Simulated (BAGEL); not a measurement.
# ROHF/6-31G(d) (density fitting with qzvpp-jkfit, spherical functions) run of CH3F2Si (SMILES C[Si](F)F)

What is the energy change on altering one bond length of CH3F2Si at ROHF/6-31G* (density fitting with qzvpp-jkfit, spherical functions)? 

Program for the calculation: BAGEL 1.2.2.

## 1. The structure to begin with

CH3F2Si: 7 atoms, total charge 0, spin state doublet. SMILES: `C[Si](F)F`. Geometry: relaxed at PBE0-D4/def2-TZVP.

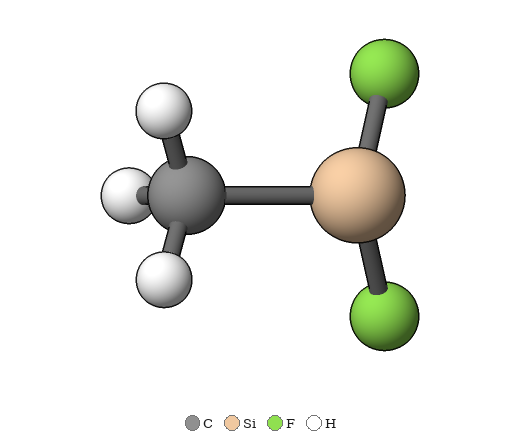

Viewed from a chosen angle; carbon grey, silicon light orange, fluorine green, hydrogen white.

## 2. A single-point energy at ROHF/6-31G(d) (density fitting with qzvpp-jkfit, spherical functions)

The input, input.json:

```json
{ "bagel": [

{
  "title": "molecule",
  "basis": "6-31gs.json",
  "df_basis": "qzvpp-jkfit",
  "angstrom": true,
  "geometry": [
    { "atom": "C", "xyz": [      -0.274200,       0.729000,      -0.218000 ] },
    { "atom": "Si", "xyz": [       0.785100,      -0.790400,      -0.045500 ] },
    { "atom": "F", "xyz": [       1.077400,      -1.037600,       1.505800 ] },
    { "atom": "F", "xyz": [      -0.050900,      -2.056800,      -0.546000 ] },
    { "atom": "H", "xyz": [      -0.539200,       0.893800,      -1.263500 ] },
    { "atom": "H", "xyz": [       0.252700,       1.607700,       0.157300 ] },
    { "atom": "H", "xyz": [      -1.189800,       0.586300,       0.364200 ] }
  ]
},

{
  "title": "rohf",
  "charge": 0,
  "nopen": 1
},

{
  "title": "print",
  "file": "orbitals.molden",
  "orbitals": true
}

]}
```

The basis set 6-31G* is read from a file made from the Basis Set Exchange's data (not shown).

Launch:

```
BAGEL_NUM_THREADS=1 BAGEL input.json > input.out
```

Log:

```text
* using 1 threads per process

  ===============================================================
  ===============================================================

  *** Geometry ***

  { "atom" : "C", "xyz" : [     -0.518163,      1.377610,     -0.411960 ] },
  { "atom" : "Si", "xyz" : [      1.483624,     -1.493640,     -0.085983 ] },
  { "atom" : "F", "xyz" : [      2.035991,     -1.960780,      2.845550 ] },
  { "atom" : "F", "xyz" : [     -0.096187,     -3.886789,     -1.031790 ] },
  { "atom" : "H", "xyz" : [     -1.018940,      1.689037,     -2.387669 ] },
  { "atom" : "H", "xyz" : [      0.477534,      3.038113,      0.297254 ] },
  { "atom" : "H", "xyz" : [     -2.248396,      1.107946,      0.688238 ] },

  Number of auxiliary basis functions:      411

  Since a DF basis is specified, we compute 2- and 3-index integrals:
    o Being stored without compression. Storage requirement is 0.014 GB

  Number of basis functions:       66
  Number of electrons      :       41

    * METHOD: MOLECULE                             0.46

  *** Open-shell HF ***

  === Nuclear Repulsion ===
   171.9028326721

      * DIIS with orbital gradients will be used.

  === ROHF iteration (6-31gs.json) ===
      0       -527.25512675          0.05003873           0.17
      1       -527.41612723          0.03144132           0.16
      2       -527.46872743          0.01877147           0.15
      3       -527.49800985          0.00125641           0.13
      4       -527.49860488          0.00049786           0.14
      5       -527.49875775          0.00017392           0.15
      6       -527.49879255          0.00003856           0.15
      7       -527.49880877          0.00001068           0.17
      8       -527.49881137          0.00000320           0.16
      9       -527.49881174          0.00000079           0.14
     10       -527.49881180          0.00000036           0.15
     11       -527.49881183          0.00000015           0.16
     12       -527.49881184          0.00000004           0.14
     13       -527.49881184          0.00000001           0.15
     14       -527.49881184          0.00000001           0.16
    * SCF iteration converged.

    * S^2 (ROHF) is 0.7500

    * Permanent dipole moment:
           (   -0.086340,    -0.777969,     0.433744) a.u.

    * METHOD: ROHF                                 2.57

    * METHOD: PRINT                                0.01

  ===============================================================
```

It took 3.9 s on 1 thread of Intel Xeon at 2.50GHz (Skylake/Cascade Lake), shared host.

## 3. The distorted shape, same level

The input, hf.json:

```json
{ "bagel": [

{
  "title": "molecule",
  "basis": "6-31gs.json",
  "df_basis": "qzvpp-jkfit",
  "angstrom": true,
  "geometry": [
    { "atom": "C", "xyz": [      -0.433116,       0.956941,      -0.243878 ] },
    { "atom": "Si", "xyz": [       0.785100,      -0.790400,      -0.045500 ] },
    { "atom": "F", "xyz": [       1.077400,      -1.037600,       1.505800 ] },
    { "atom": "F", "xyz": [      -0.050900,      -2.056800,      -0.546000 ] },
    { "atom": "H", "xyz": [      -0.698116,       1.121741,      -1.289378 ] },
    { "atom": "H", "xyz": [       0.093784,       1.835641,       0.131422 ] },
    { "atom": "H", "xyz": [      -1.348716,       0.814241,       0.338322 ] }
  ]
},

{
  "title": "rohf",
  "charge": 0,
  "nopen": 1
},

{
  "title": "print",
  "file": "orbitals.molden",
  "orbitals": true
}

]}
```

The basis set 6-31G* is read from a file made from the Basis Set Exchange's data (not shown).

Launch:

```
BAGEL_NUM_THREADS=1 BAGEL hf.json > hf.out
```

Log:

```text
* using 1 threads per process

  ===============================================================
  ===============================================================

  *** Geometry ***

  { "atom" : "C", "xyz" : [     -0.818471,      1.808356,     -0.460863 ] },
  { "atom" : "Si", "xyz" : [      1.483624,     -1.493640,     -0.085983 ] },
  { "atom" : "F", "xyz" : [      2.035991,     -1.960780,      2.845550 ] },
  { "atom" : "F", "xyz" : [     -0.096187,     -3.886789,     -1.031790 ] },
  { "atom" : "H", "xyz" : [     -1.319248,      2.119783,     -2.436571 ] },
  { "atom" : "H", "xyz" : [      0.177226,      3.468859,      0.248352 ] },
  { "atom" : "H", "xyz" : [     -2.548704,      1.538692,      0.639336 ] },

  Number of auxiliary basis functions:      411

  Since a DF basis is specified, we compute 2- and 3-index integrals:
    o Being stored without compression. Storage requirement is 0.014 GB

  Number of basis functions:       66
  Number of electrons      :       41

    * METHOD: MOLECULE                             0.37

  *** Open-shell HF ***

  === Nuclear Repulsion ===
   165.7276819609

      * DIIS with orbital gradients will be used.

  === ROHF iteration (6-31gs.json) ===
      0       -527.22915007          0.05095119           0.18
      1       -527.39152580          0.03236312           0.13
      2       -527.44762559          0.01943195           0.15
      3       -527.47928385          0.00143126           0.16
      4       -527.48038253          0.00071458           0.15
      5       -527.48076804          0.00034259           0.16
      6       -527.48088022          0.00007778           0.16
      7       -527.48094257          0.00002352           0.17
      8       -527.48095385          0.00000822           0.15
      9       -527.48095427          0.00000260           0.20
     10       -527.48095456          0.00000132           0.17
     11       -527.48095472          0.00000052           0.17
     12       -527.48095476          0.00000013           0.19
     13       -527.48095480          0.00000006           0.15
     14       -527.48095481          0.00000002           0.15
     15       -527.48095481          0.00000001           0.17
    * SCF iteration converged.

    * S^2 (ROHF) is 0.7500

    * Permanent dipole moment:
           (   -0.166253,    -0.652771,     0.415553) a.u.

    * METHOD: ROHF                                 2.95

    * METHOD: PRINT                                0.01

  ===============================================================
```

Wall time 3.9 s (1 thread of Intel Xeon at 2.50GHz (Skylake/Cascade Lake), shared host).

## 4. Results

At ROHF/6-31G* (density fitting with qzvpp-jkfit, spherical functions):

| quantity | value |
| --- | --- |
| first shape: total energy | -527.49881 Eh |
| first shape: dipole moment | 2.27 D |
| first shape: ⟨S²⟩ | 0.750 |
| distorted shape: total energy | -527.48095 Eh |
| distorted shape: dipole moment | 2.01 D |
| distorted shape: ⟨S²⟩ | 0.750 |
| energy change with the C1–Si2 bond stretched from 1.860 to 2.139 Å | 0.486 eV |

**Reading.** With the C1–Si2 bond stretched from 1.860 to 2.139 Å the energy rises by 0.49 eV (11.2 kcal/mol). The first shape isn't relaxed at this level, so the change isn't measured from a minimum.
